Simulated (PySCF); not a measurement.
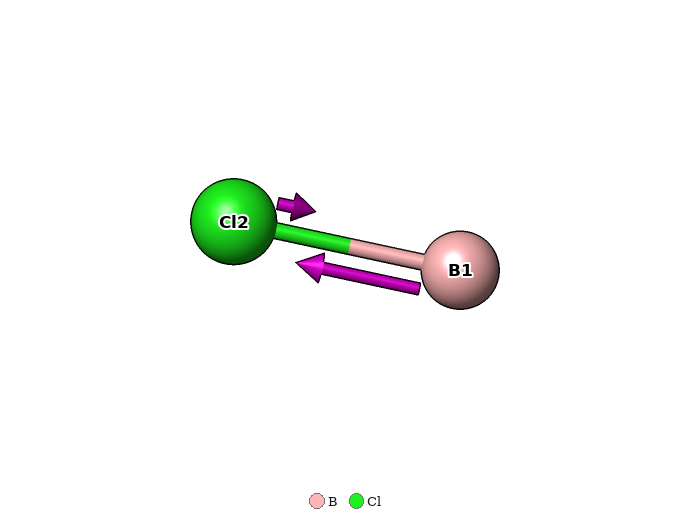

The arrows show one normal mode. Harmonic vibrations computed with RKS-based B3LYP, B def2-SVP, Cl def2-SVP; non-relativistic; density fitting (PySCF 2.14.0) at a stationary point of the same level.

Question: Describe the motion.

Answer: Mostly B–Cl stretching.

Question: Estimate its harmonic wavenumber.

Answer: 847 cm⁻¹, symmetry σ+ in C∞v, infrared intensity 209 km/mol; it is mode 1 of 1 counted from the lowest.

The PySCF run behind this (2 atoms in its input) took 1.7 s (wall time) on 2 threads of Arm Neoverse V1. The host was shared with other jobs.
